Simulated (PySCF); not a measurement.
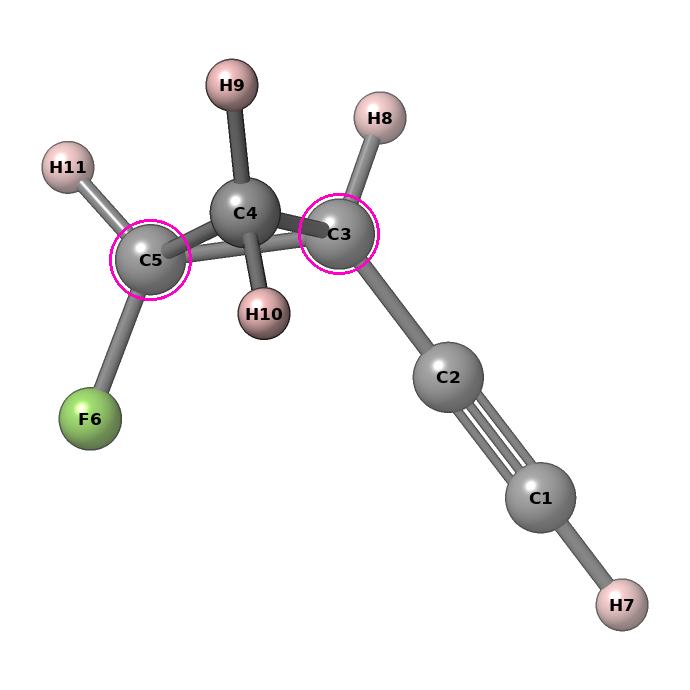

Distant atoms are faded towards the background colour. Circles mark the stereogenic atoms. The computed structure is the end point of a PBE0-D3(BJ)/def2-SVP optimisation. No frequency run is at hand to confirm it as a minimum.

Question: Assign CIP descriptors.

Answer: C3: S (priorities C5 > C2 > C4 > H8); C5: S (priorities F6 > C3 > C4 > H11).

Question: Write the isomeric SMILES.

Answer: C#C[C@@H]1C[C@@H]1F

Timing: the PBE0-D3(BJ)/def2-SVP geometry optimisation behind this (11 atoms in its input) took 29 s on one thread (processor not recorded).
